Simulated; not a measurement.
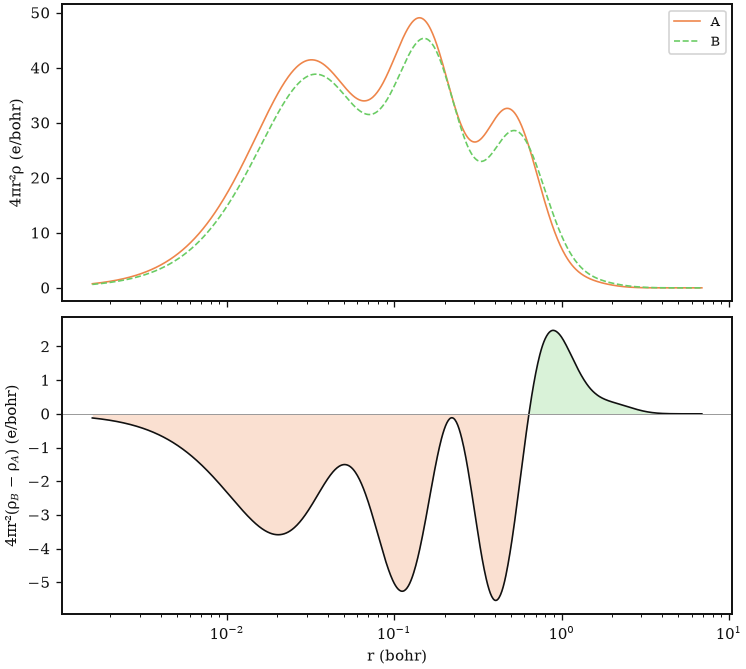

Two nuclei with the same 29 electrons, [Ar] 3d10 4s1 (high spin), were computed: Ge³⁺; Se⁵⁺. All numbers are computed, not measured: non-relativistic Kohn-Sham, LDA (Slater exchange, Perdew-Wang correlation), spin-polarised, spherical densities, point nucleus (the in-house radial solver).

The plot shows both radial densities and the radial density of run B less that of run A; on the logarithmic r axis, areas aren't charges.

Question: Which run is A and which is B? Where does the charge move?

Answer: A is Se⁵⁺; B is Ge³⁺. B holds 1.9 electrons more than A where the difference is positive (most at r = 0.89 bohr) and 1.9 electrons fewer where it is negative (most at r = 0.40 bohr), with no net change. The larger nuclear charge draws every shell in.

Of two timed runs behind this, the shorter took 6 s of wall time and the longer 6.7 s, on one thread (processor not recorded).
